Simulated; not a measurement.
## AgF (model cell, started as NiAs type), mode at q = (0.333, 0.333, 0) of 35.7i cm⁻¹, pattern of space group no. 157: energy from the parent against largest atomic shift, fitted and tested on a withheld row

System: AgF (model cell, started as NiAs type), mode at q = (0.333, 0.333, 0) of 35.7i cm⁻¹, pattern of space group no. 157, 6 Ag and 6 F in the cell. Cell as run: a = 5.262, b = 5.262, c = 6.862 Å, angles 90.0, 90.0, 60.0°, 12 atoms. From the study “AgF (model cell, started as NiAs type): a soft mode frozen in”.

Method: DFT PBEsol, scalar-relativistic, plane waves, PAW. Settings shared by all rows: cutoff 420 eV, Methfessel-Paxton occupations, smearing width 0.2 eV. How so shallow a well moves with the k mesh was not tested. Of the 4 patterns followed to their end from this parent, this one ends 5.64 meV/atom above the lowest, Cmcm. Another end point lies within 1 meV/atom; how such a difference moves with mesh and cutoff was not tested. Each path keeps the symmetry of its pattern, so a lower phase may lie along a pattern not tried. The starting cell was built on a prototype and not taken from a measurement, so the phase need not exist.

Results; the value marked ? is withheld:

```tsv
largest atomic shift (Å)	energy from the parent (meV/atom)
0	0.00
0.04	-0.04
0.08	-0.16
0.14	?
0.22	-0.84
0.32	-0.71
0.45	2.57
0.6	15.31
```

**Question.** Fit the rows given and predict the energy from the parent at largest atomic shift = 0.14 Å.

**Law.** Measured from the parent, where it is zero, the energy is expanded in even powers of the amplitude, as for a mode whose two signs are alike. In symbols, E = c2 u² + c4 u⁴ + c6 u⁶, with energy from the parent in meV/atom.

**Fit.** Least squares on 6 rows gives c2 = -27.2495, c4 = 201.464 and c6 = -21.2119.

```tsv
largest atomic shift (Å)	computed	fit	computed − fit
0.04	-0.04	-0.043	0.003
0.08	-0.16	-0.166	0.006
0.22	-0.84	-0.849	0.009
0.32	-0.71	-0.701	-0.009
0.45	2.57	2.567	0.003
0.6	15.31	15.310	0.000
```

The quadratic term is negative, so the parent is unstable along this mode; the fit's minimum lies at u = 0.261 Å, 0.928 meV/atom down.

**Prediction.** At largest atomic shift = 0.14 Å the law predicts -0.457 meV/atom. The computed value is -0.44 meV/atom, 0.017 above the prediction. The row lies between fitted rows, so this is an interpolation. The miss is 2.7 times the rms residual of the fit, 0.006.

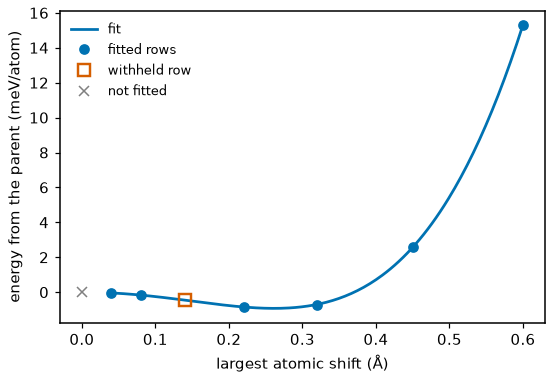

The rows, the fitted law and the withheld row.

Measured cost of this study's runs, whether or not they are used above (PBEsol, AgF, cutoff 420 eV), all on 4 threads of Intel Xeon 6975P-C (Granite Rapids), shared host:

| run | atoms | k-mesh | q-mesh | runs | wall time |
| --- | --- | --- | --- | --- | --- |
| SCF | 4 | 6×6×4 | – | 1 | 0.51 s |
| cell relaxation | 4 | 6×6×4 | – | 1 | 7.7 s |
| cell relaxation | 4 | 15×15×6 | – | 2 | 4.6 to 5.6 s each |
| DFPT phonons | 4 | 15×15×6 | – | 1 | 50 s |
| DFPT phonons | 4 | 15×15×6 | 3×3×2 | 1 | 9.5 min |
| SCF | 12 | 9×9×6 | – | 15 | 7.5 to 14 s each |
| cell relaxation | 12 | 9×9×6 | – | 1 | 3.7 min |

[Logs are printed without paths, hosts, clocks, repeated set-up lines and the standing remarks that a program may print on its own settings, such as how far it seeks lower states.]

[Hosts, paths, dates, database ids (printed as entryN), source tags and the programs' standing remarks are cut or masked in the printed files.]
